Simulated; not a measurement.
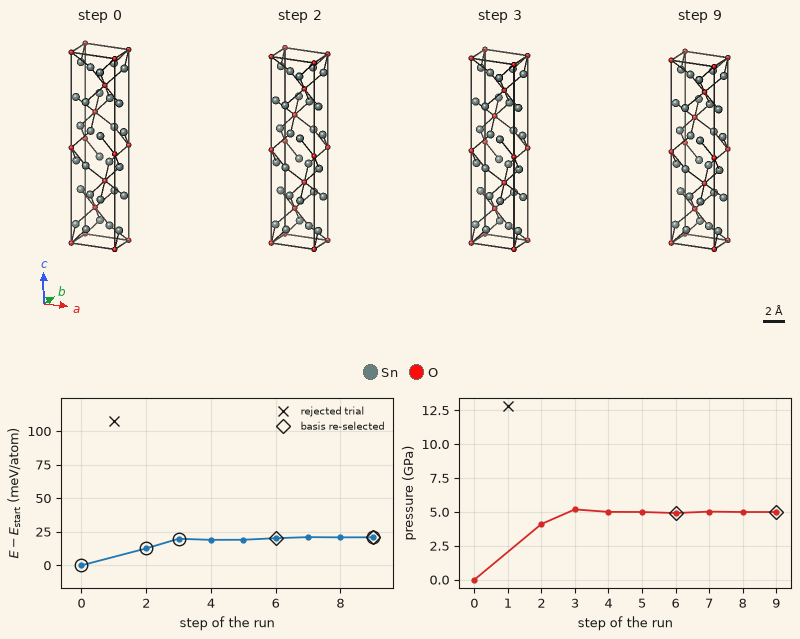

Frames of a relaxation of a crystal of Sn3O (a generated structure, set up in R-3c), marked on the history of the run. A ball-and-stick model of the conventional cell (3 times the calculation's cell), seen slightly off an axis. Lengths and directions refer to the drawn axes.

Case: relaxed at 5 GPa.

Method: DFT PBEsol, scalar-relativistic, plane waves, PAW.

Input
```yaml
crystal:
  lattice:
    - [2.8519659636, 1.6465833168, 6.13717631]
    - [-2.8519659636, 1.6465833168, 6.13717631]
    - [0.0, -3.2931666337, 6.1371763099]
  atoms:
    - { symbol: Sn, position: [0.0783062744, 0.4216937256, 0.75] }
    - { symbol: Sn, position: [0.75, 0.0783062744, 0.4216937256] }
    - { symbol: Sn, position: [0.4216937256, 0.75, 0.0783062744] }
    - { symbol: Sn, position: [0.9216937256, 0.5783062744, 0.25] }
    - { symbol: Sn, position: [0.25, 0.9216937256, 0.5783062744] }
    - { symbol: Sn, position: [0.5783062744, 0.25, 0.9216937256] }
    - { symbol: O, position: [0.5, 0.5, 0.5] }
    - { symbol: O, position: [0.0, 0.0, 0.0] }
basis:
  ecutwfc: 420
kpoints:
  mp_grid: { grid: [6, 6, 6] }
hamiltonian:
  xc: pbesol
scf:
  occupations: { method: fermi_dirac, width: 0.15 }
output:
  forces: true
  stress: true
  eigenvalues: true
relax:
  adjacent_minimum: "off"
  f_tol: 0.001
  max_steps: 60
  cell: { stress_tol: 0.02, p_target: 5.0 }
```

Command:
```bash
dft run input.yaml --threads 2 --pin off --max-ram 6144MiB --backend cpu --events-out ev --progress --plain --runs-dir out
```

### What happens along the run?

The largest moves relative to the cell, 0.038 Å, are those of Sn1, Sn2, Sn3, Sn4, Sn5 and Sn6. Sn2 goes along −b. O stays in place. The volume changes by −6.7 %, with a = b 5.704 → 5.630 Å (−1.3 %), c 18.412 → 17.636 Å (−4.2 %). Among the contacts that change: Sn1–O7 2.454 → 2.411 Å. Bond angles that change, for instance: O7–Sn1–O8 133.0° → 130.7°. The space group stays R-3c (No. 167). Over 6 accepted moves (9 points after the start) the energy rises by 20.9 meV per atom. With the target pressure of 5 GPa, the enthalpy E + pV changes by −24.1 meV per atom. The pressure goes from 0.00 to 5.00 GPa. The line search rejected the trial step at point 1 of the run. The SCF was repeated twice at an unchanged geometry on a basis and grid sized afresh for the cell, which shifted the energy by 1.2 meV per atom at most. Cost: 98 s on 2 threads of Arm Neoverse V2, with other jobs on the host, peak memory 0.63 GiB. From step 0 to 2: Sn atoms move most (0.02 Å), volume −5.4 %, energy +12.6 meV per atom. From step 2 to 3: volume −1.3 %, energy +7.2 meV per atom. From step 3 to 9: energy +1.1 meV per atom.

```csv
step,"E − E(0), meV/atom","largest force component, eV/Å","pressure, GPa","volume, Å³/atom",note
0,0.00,0.0000,0.00,21.615,
1,107.70,0.4805,12.79,18.727,rejected
2,12.60,0.0240,4.11,20.447,
3,19.82,0.0142,5.19,20.176,
4,19.01,0.0021,5.01,20.196,
5,19.07,0.0004,5.00,20.194,
6,20.25,0.0011,4.92,20.194,"same geometry, new basis"
7,21.03,0.0040,5.03,20.168,
8,20.87,0.0001,5.00,20.173,
9,20.91,0.0001,5.00,20.173,"same geometry, new basis"
```
